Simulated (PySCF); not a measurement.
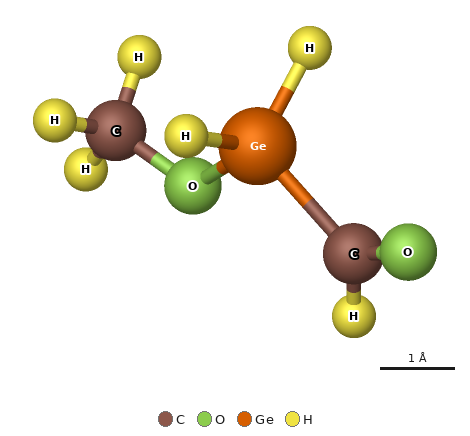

The structure as given in the input (ball-and-stick view, seen at a tilt). Sticks mark near contacts.

## Core-level calculation of C$_{2}$H$_{6}$GeO$_{2}$

C$_{2}$H$_{6}$GeO$_{2}$, computed with delta-SCF UKS HF, pcX-2 on the ionised atom, pcseg-1 elsewhere, spin-free X2C (PySCF 2.14.0).

The run did not end well.

Input:
```
{"job": {"kind": "xps", "xc": "HF"}, "charge": 0, "multiplicity": 1}
C     -1.258622    -0.241481     0.086324
O      0.121900    -0.376690    -0.095020
Ge     1.111429     0.986641    -0.674152
C      2.960410     0.247084    -0.673943
O      3.903751     0.923571    -0.982521
H     -1.790491    -0.006587    -0.856206
H     -1.658211    -1.195866     0.465133
H     -1.515879     0.544515     0.822912
H      0.670080     1.400888    -2.093916
H      0.993996     2.178138     0.299188
H      3.083720    -0.828349    -0.369036
```

The first line tells a small driver script what to run in PySCF; the rest is the geometry in Å.

Machine: 1 CPU thread, shared host.

Command:
```bash
OMP_NUM_THREADS=1 python <driver script> task.json out
```

The program's output:
```
ground state, core basis on atom 0 (C), 144 functions
  cycle   1  E = -2321.16860488  |g| = 8.18e-01
  cycle   2  E = -2321.25508724  |g| = 6.39e-01
  cycle   3  E = -2321.32982176  |g| = 6.84e-02
  cycle   4  E = -2321.33174423  |g| = 3.18e-02
  cycle   5  E = -2321.33207718  |g| = 1.09e-02
  cycle   6  E = -2321.33214886  |g| = 6.32e-03
  cycle   7  E = -2321.33217277  |g| = 1.83e-03
  cycle   8  E = -2321.33217470  |g| = 4.31e-04
  E(ground) = -2321.33217470 Eh
hole in C 1s of atom 0
  cycle   1  E = -2310.04214462  |g| = 1.48e+00
  cycle   2  E = -2310.39609539  |g| = 7.60e-01
[... 242 cycles left out ...]
  cycle   1  E = -2300.76766089  |g| = 2.19e+00
  cycle   2  E = -2301.27664447  |g| = 1.22e+00
  cycle   3  E = -2301.59399060  |g| = 1.18e-01
  cycle   4  E = -2301.59943258  |g| = 3.19e-02
  cycle   5  E = -2301.60019036  |g| = 1.55e-02
  cycle   6  E = -2301.60053374  |g| = 5.73e-03
  cycle   7  E = -2301.60057885  |g| = 3.29e-03
  cycle   8  E = -2301.60059335  |g| = 1.69e-03
  cycle   9  E = -2301.60059935  |g| = 5.10e-04
  cycle  10  E = -2301.60059988  |g| = 1.57e-04
  E(ion) = -2301.60059988 Eh   <S^2> = 0.7754   hole on atom = 1.000   binding energy = 537.737 eV
```

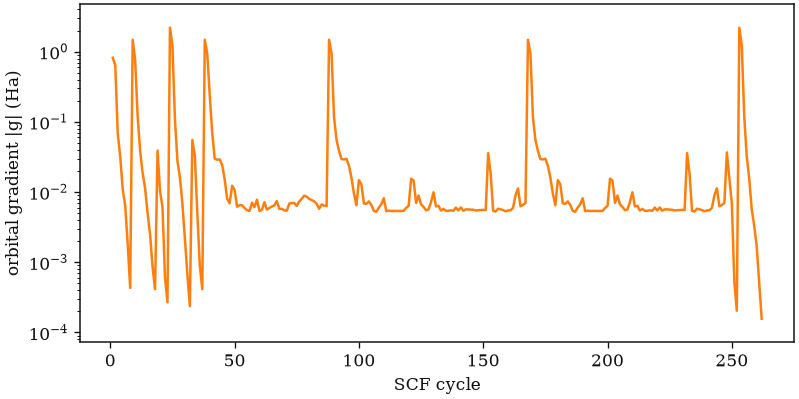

Convergence of the self-consistent field: orbital gradient |g| against the SCF cycle. All cycles printed in the log are drawn one after another.

Outcome:

| quantity | value |
| --- | --- |
| outcome | not converged |
| wall time | 1.8 min |
| peak memory | 0.47 GiB |

What went wrong:

The run did not converge. At least one of its steps failed, so the values that rest on that step are not results. The core-hole state is spin-contaminated. Checks after the run noted: C1s on atom 3: valence filled by overlap, may be an excited ion; C1s on atom 3: not converged or hole moved.

Hardware: one thread of Arm Neoverse N1. The machine was shared with other jobs.
